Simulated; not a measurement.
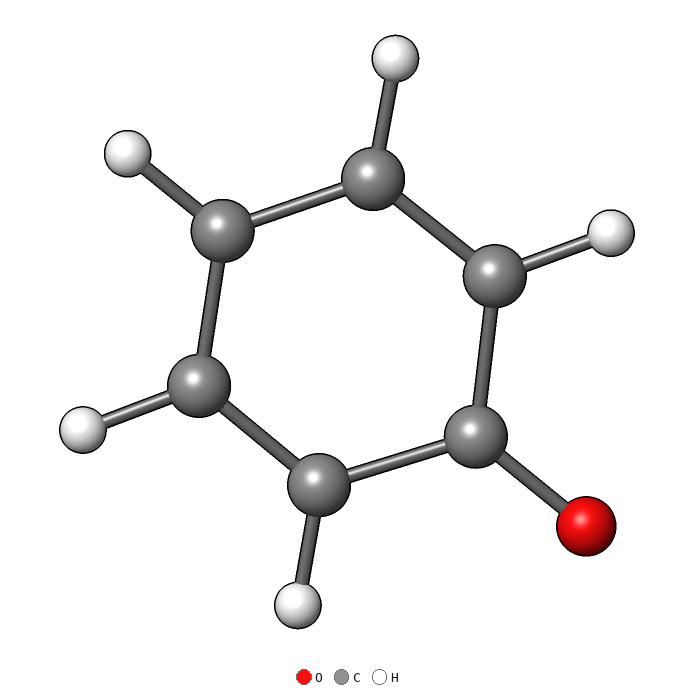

Figure made from data computed with an electronic-structure code.

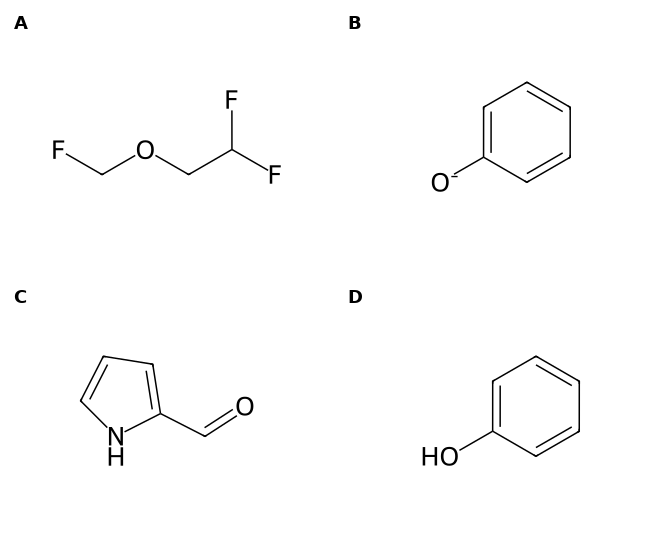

The first picture shows one of the molecules drawn in the second. Which?

B, `[O-]c1ccccc1`.

Run times: 4 timed runs behind this took 12 to 26 s of wall time each, on 2 to 4 threads of various AMD EPYC, Arm Neoverse and Intel Xeon processors, plus one NVIDIA H100 GPU for one of the runs. Shared hosts and GPUs; development build.
